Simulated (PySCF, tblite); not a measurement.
# C₆H₆BBr: geometry, infrared bands and NMR shifts

Wanted: the infrared bands and NMR shifts of C₆H₆BBr (`C#CCCC#CBBr`), by calculation.

Programs: tblite 0.8.0 and PySCF 2.14.0, with density-fitted response routines of our own. Each step states its level of theory. These are calculated values for one molecule in the gas phase, unless marked as measured. Atoms count from 0, in the outputs and in this text.

## (1) The molecule as given

14 atoms, charge 0, multiplicity 1; geometry from: force field or distance geometry start.

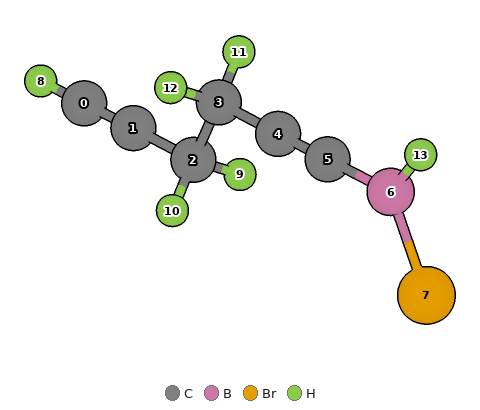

The starting geometry (carbon grey, boron pink, bromine amber, hydrogen green), atoms numbered.

## (2) Relaxing the molecule with GFN2-xTB

What the job is given:

```
{"job": {"kind": "relax", "xc": "GFN2-xTB", "basis": "xTB"}, "charge": 0, "multiplicity": 1}
C     -3.748500    -0.583300    -0.244600
C     -2.558500    -0.617900    -0.312500
C     -1.080000    -0.678000    -0.371500
C     -0.485600     0.643100     0.120800
C      0.978100     0.580900     0.064300
C      2.177200     0.537300    -0.005800
B      3.712800     0.481200    -0.084500
Br     4.617200    -1.167300    -0.758900
H     -4.808400    -0.546600    -0.190800
H     -0.794900    -0.852000    -1.426400
H     -0.734900    -1.525400     0.245100
H     -0.845300     1.481800    -0.490600
H     -0.788000     0.813500     1.195500
H      4.358100     1.432200     0.182800
```

On the command line:

```console
OMP_NUM_THREADS=1 python probes_run.py task.json out
```

The driver reads the jobs from task.json and runs them one after another.

Log:

```text
step      E/eV     max force
  0    -574.70822    2.256
  1    -574.70692    4.117
  2    -574.85514    1.058
  3    -574.86948    2.424
  4    -574.91334    0.967
  5    -574.92131    0.218
  6    -574.92441    0.204
  7    -574.92662    0.170
  8    -574.92808    0.107
  9    -574.92911    0.076
 10    -574.92968    0.067
 11    -574.93005    0.051
 12    -574.93039    0.047
 13    -574.93077    0.052
 14    -574.93105    0.035
 15    -574.93119    0.026
 16    -574.93128    0.029
 17    -574.93139    0.038
 18    -574.93155    0.043
 19    -574.93176    0.039
 20    -574.93199    0.042
 21    -574.93228    0.043
 22    -574.93263    0.062
 23    -574.93296    0.054
 24    -574.93313    0.025
 25    -574.93318    0.016
 26    -574.93321    0.014
 27    -574.93324    0.017
 28    -574.93327    0.011
 29    -574.93328    0.006
```

Along the way: (the energy doesn't fall at every step)

```
step  energy from step 0 (eV)  largest force (eV/Å)
   0                   0.0000                2.2557
   1                   0.0013                4.1166
   2                  -0.1469                1.0577
   3                  -0.1613                2.4238
   4                  -0.2051                0.9673
   5                  -0.2131                0.2182
   6                  -0.2162                0.2037
   7                  -0.2184                0.1698
   8                  -0.2199                0.1071
   9                  -0.2209                0.0756
  10                  -0.2215                0.0672
  11                  -0.2218                0.0514
  12                  -0.2222                0.0466
  13                  -0.2226                0.0523
  14                  -0.2228                0.0353
  15                  -0.2230                0.0265
  16                  -0.2231                0.0293
  17                  -0.2232                0.0375
  18                  -0.2233                0.0425
  19                  -0.2235                0.0393
  20                  -0.2238                0.0416
  21                  -0.2241                0.0434
  22                  -0.2244                0.0625
  23                  -0.2247                0.0535
  24                  -0.2249                0.0248
  25                  -0.2250                0.0164
  26                  -0.2250                0.0142
  27                  -0.2250                0.0175
  28                  -0.2251                0.0110
  29                  -0.2251                0.0064
```

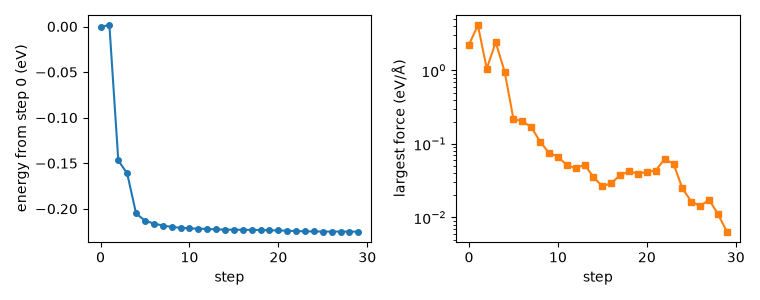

Energy and force, step by step.

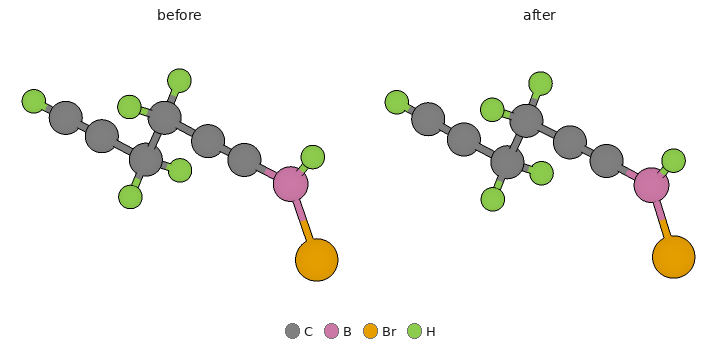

The geometry before (left) and after (right).

Close pairs (by a distance rule), those that changed most:

| bond | before (Å) | after (Å) | change (Å) |
| --- | --- | --- | --- |
| B6–Br7 | 1.998 | 1.875 | -0.122 |
| C5–B6 | 1.539 | 1.492 | -0.047 |
| C3–H12 | 1.129 | 1.095 | -0.035 |
| C1–C2 | 1.481 | 1.448 | -0.033 |
| C3–C4 | 1.466 | 1.441 | -0.025 |
| C0–H8 | 1.062 | 1.049 | -0.013 |
| C2–H9 | 1.107 | 1.094 | -0.012 |
| C2–C3 | 1.530 | 1.540 | +0.010 |

The end geometry stands in the next job.

## (3) Vibrational analysis with GFN2-xTB

What the job is given:

```
{"job": {"kind": "ir", "xc": "GFN2-xTB", "basis": "xTB"}, "charge": 0, "multiplicity": 1}
C     -3.718458    -0.558916    -0.236367
C     -2.527244    -0.642918    -0.308476
C     -1.081881    -0.696882    -0.381122
C     -0.465703     0.620651     0.124387
C      0.973558     0.595486     0.052353
C      2.181925     0.561579    -0.015486
B      3.669080     0.485435    -0.105765
Br     4.476438    -1.094858    -0.712555
H     -4.764522    -0.506694    -0.181276
H     -0.779489    -0.871987    -1.417859
H     -0.719562    -1.531929     0.225724
H     -0.836860     1.457605    -0.475726
H     -0.766306     0.796582     1.162238
H      4.358345     1.386374     0.193006
```

Log:

```text
mode    cm-1     km/mol
  1      26.7      0.82
  2      38.5      1.31
  3      51.2      0.21
  4     109.8      0.21
  5     176.3      3.85
  6     191.3      1.05
  7     295.7      0.24
  8     321.7      5.08
  9     358.2      0.02
 10     427.3      4.40
 11     463.0      2.82
 12     643.9     24.03
 13     660.2    109.85
 14     660.3     38.14
 15     668.5      3.06
 16     774.8      4.33
 17     828.0     60.91
 18     991.8      0.67
 19     993.8      0.03
 20    1030.2    101.68
 21    1054.9     38.03
 22    1119.2      0.65
 23    1216.4     55.45
 24    1229.6      0.30
 25    1254.6     17.41
 26    1331.3      3.56
 27    1430.6      9.43
 28    1449.5      2.88
 29    2292.5    330.30
 30    2298.0     90.97
 31    2622.8    101.31
 32    2937.8      2.32
 33    2954.7     37.82
 34    2955.5      3.58
 35    2968.5     36.76
 36    3399.7      4.31
```

Which atoms move in the most intense modes:

| cm⁻¹ | km/mol | atoms |
| --- | --- | --- |
| 660 | 109.8 | H13 51 %, B6 36 % |
| 660 | 38.1 | B6 39 %, H8 34 % |
| 828 | 60.9 | B6 36 %, C3 31 %, H13 17 % |
| 1030 | 101.7 | H13 56 %, C2 12 % |
| 1216 | 55.5 | B6 23 %, H12 20 %, H11 19 %, C4 14 % |
| 2292 | 330.3 | C4 48 %, C5 44 % |
| 2298 | 91.0 | C1 54 %, C0 29 % |
| 2623 | 101.3 | H13 92 % |

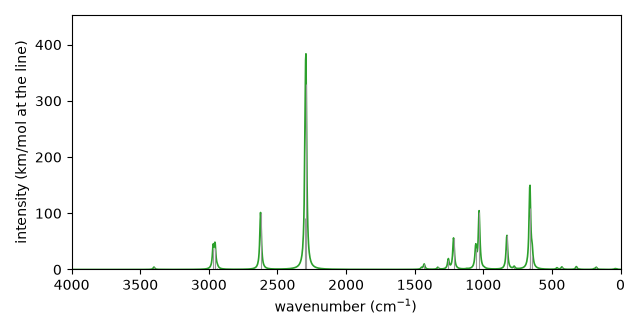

The infrared spectrum from these modes, unscaled. Lines are broadened to a width of 14 cm⁻¹ (Lorentzian).

## (4) Shielding tensors: PBE0/pcSseg-1

Settings changed since step 3:

```diff
@@ -1,2 +1,2 @@
-{"job": {"kind": "ir", "xc": "GFN2-xTB", "basis": "xTB"}, "charge": 0, "multiplicity": 1}
+{"job": {"kind": "nmr", "xc": "PBE0", "basis": "pcSseg-1"}, "charge": 0, "multiplicity": 1}
 C     -3.718458    -0.558916    -0.236367
```

With the program's defaults for keys left out, this is: GIAO PBE0/pcSseg-1 NMR shielding, non-relativistic, gas phase.

Log:

```text
coarse grid: 58424 points
cycle   1  E = -2830.1776196847  dE = -1.146e-01  |g| = 8.018e-01  |ddm| = 4.230e+00
cycle   2  E = -2830.1720222039  dE =  5.597e-03  |g| = 5.797e-01  |ddm| = 1.204e+00
cycle   3  E = -2830.2081454179  dE = -3.612e-02  |g| = 3.251e-01  |ddm| = 7.225e-01
cycle   4  E = -2830.2326878022  dE = -2.454e-02  |g| = 9.252e-02  |ddm| = 2.862e-01
cycle   5  E = -2830.2348447841  dE = -2.157e-03  |g| = 1.279e-02  |ddm| = 9.316e-02
cycle   6  E = -2830.2348882528  dE = -4.347e-05  |g| = 3.935e-03  |ddm| = 1.870e-02
cycle   7  E = -2830.2348916373  dE = -3.384e-06  |g| = 1.773e-03  |ddm| = 4.949e-03
final grid: 123768 points
cycle   8  E = -2830.2348944741  dE =  2.730e-06  |g| = 3.760e-03  |ddm| = 4.257e-03
cycle   9  E = -2830.2348812972  dE =  1.318e-05  |g| = 8.193e-03  |ddm| = 8.378e-03
cycle  10  E = -2830.2348980210  dE = -1.672e-05  |g| = 2.112e-04  |ddm| = 5.670e-03
cycle  11  E = -2830.2348980320  dE = -1.099e-08  |g| = 5.083e-05  |ddm| = 2.247e-04
cycle  12  E = -2830.2348980327  dE = -6.394e-10  |g| = 1.429e-05  |ddm| = 4.860e-05
converged SCF energy = -2830.2348980327

GIAO shielding tensors (ppm)
atom      isotropic    diamagn.    paramagn.     s11        s22        s33       span
  0 C      109.969     256.661    -146.692     38.448     38.583    252.877    214.429
  1 C      100.035     258.457    -158.422     -1.104      4.711    296.497    297.601
  2 C      165.018     248.135     -83.117    148.151    164.563    182.341     34.190
  3 C      161.796     252.154     -90.358    146.291    160.242    178.856     32.566
  4 C       42.737     266.890    -224.153    -22.613     -5.174    155.999    178.612
  5 C       87.035     258.217    -171.182     -3.966     -0.695    265.765    269.730
  6 B       41.993     192.211    -150.218     -4.173     10.906    119.245    123.418
  7 Br    1992.573    3123.706   -1131.134   1127.042   2034.043   2816.634   1689.593
  8 H       30.232      33.425      -3.193     25.052     25.069     40.575     15.523
  9 H       29.048      28.074       0.974     23.834     29.367     33.944     10.110
 10 H       29.045      28.479       0.566     23.834     29.329     33.972     10.138
 11 H       28.762      28.689       0.074     23.812     28.851     33.624      9.813
 12 H       28.760      29.164      -0.404     23.865     28.809     33.606      9.741
 13 H       25.122      27.548      -2.427     23.272     23.576     28.517      5.245
```

It took 21 s on 1 thread of Arm Neoverse V2, shared host; peak memory 0.87 GiB.

The references, computed at this level on geometries of the same kind, shield at (ppm): ¹H TMS 31.72, ¹³C TMS 186.9, ¹¹B BF3·OEt2 100.1, ⁷⁹Br HBr 2622. Their shielding less the atom's gives the shift. The references are single molecules in the gas phase. Atoms listed in one row are averaged.

```csv
atoms,environment,σ (ppm),δ (ppm),δ scaled to CDCl3
C4,alkyne carbon,42.7,144.2,138.8
C5,alkyne carbon,87.0,99.9,95.6
C1,alkyne carbon,100.0,86.9,82.9
C0,terminal alkyne carbon,110.0,77.0,73.2
C3,propargylic sp3 CH2,161.8,25.1,22.6
C2,propargylic sp3 CH2,165.0,21.9,19.5
H13,"hydrogen on a boron bonded to C, Br",25.12,6.60,–
"H11, H12",hydrogen on a propargylic sp3 CH2,28.76,2.96,2.89
"H9, H10",hydrogen on a propargylic sp3 CH2,29.05,2.67,2.62
H8,hydrogen on a terminal alkyne carbon,30.23,1.49,1.51
B6,"boron bonded to C, Br, H",42.0,58.1,–
Br7,bromine bonded to B,1993,629,–
```

The scaled column applies a straight-line fit of computed shieldings to shifts measured in CDCl3, with any fitted terms for Cl, Br or S neighbours (root-mean-square error 0.16 ppm for H, 1.9 ppm for C).

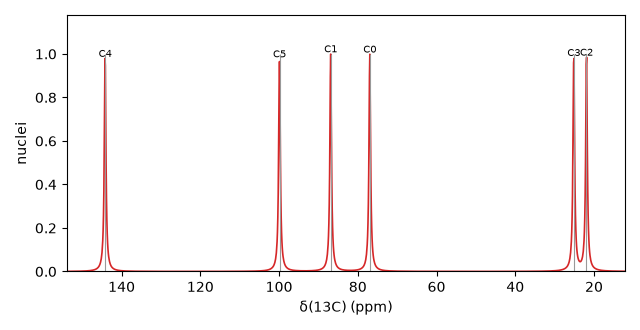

¹³C lines at the computed shifts, without couplings. Lines are broadened to a width of 0.49 ppm (Lorentzian).

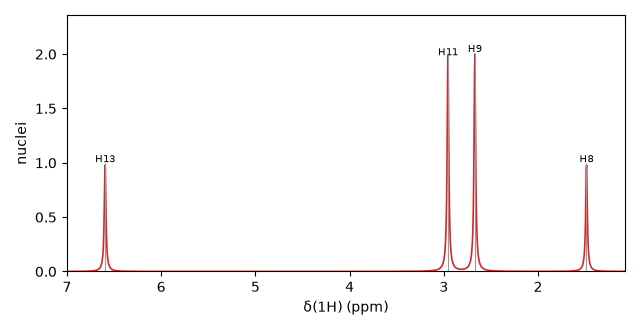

¹H lines at the computed shifts, without couplings. Lines are broadened to a width of 0.02 ppm (Lorentzian).

The run also stored atomic charges by several schemes (e):

| atoms | Mulliken | IAO | Hirshfeld | ESP fit |
| --- | --- | --- | --- | --- |
| C0 | -0.37 | -0.25 | -0.12 | -0.54 |
| C1 | 0.14 | -0.03 | -0.04 | 0.07 |
| C2 | -0.13 | -0.27 | -0.04 | -0.08 |
| C3 | -0.16 | -0.27 | -0.04 | 0.09 |
| C4 | -0.06 | 0.03 | 0.01 | -0.09 |
| C5 | -0.27 | -0.18 | -0.14 | -0.22 |
| B6 | 0.30 | -0.01 | 0.12 | 0.24 |
| Br7 | -0.19 | 0.02 | -0.03 | -0.11 |

IAO charges:

C0 -0.25; C1 -0.03; C2 -0.27; C3 -0.27; C4 0.03; C5 -0.18; B6 -0.01; Br7 0.02; H8 0.20; H9 0.17; H10 0.17; H11 0.18; H12 0.18; H13 0.03

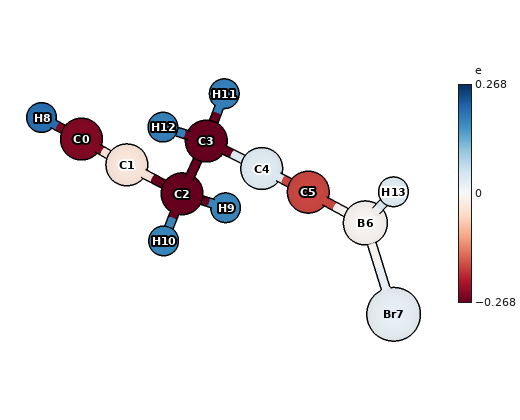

IAO charges, as colours on the atoms.

Mayer bond orders: C0–C1 2.54, C1–C2 1.12, C2–C3 1.05, C3–C4 1.16, C4–C5 2.49, C5–B6 1.16, B6–Br7 1.13.

## (5) Outcome

| quantity | value |
| --- | --- |
| strongest single infrared mode (GFN2-xTB) | 2292 cm⁻¹, 330 km/mol |
| zero-point energy (GFN2-xTB) | 60.4 kcal/mol |
| ¹³C shifts against TMS (PBE0/pcSseg-1) | 144.2, 99.9, 86.9, 77.0, 25.1, 21.9 ppm |
| ¹H shifts against TMS (PBE0/pcSseg-1, means over atoms taken as alike) | 6.60, 2.96, 2.67, 1.49 ppm |
| ¹¹B shifts against BF3·OEt2 (PBE0/pcSseg-1) | 58.1 ppm |
| ⁷⁹Br shifts against HBr (PBE0/pcSseg-1) | 629 ppm |

Relaxing lowered the energy by 0.225 eV in 29 steps; the close pair that moved most is B6–Br7, from 1.998 to 1.875 Å. No mode is imaginary among the 36: a minimum at this level. The strongest single mode, at 2292 cm⁻¹, moves mainly C4 and C5. Unscaled tight-binding wavenumbers are off by several per cent, some by more. Its intensities can rank the bands wrongly. At PBE0/pcSseg-1: The largest span, 1690 ppm, is at Br7, where the paramagnetic term is -1131 ppm. Spin-orbit coupling is left out, which matters for shieldings and couplings at and beside the heavy atoms.
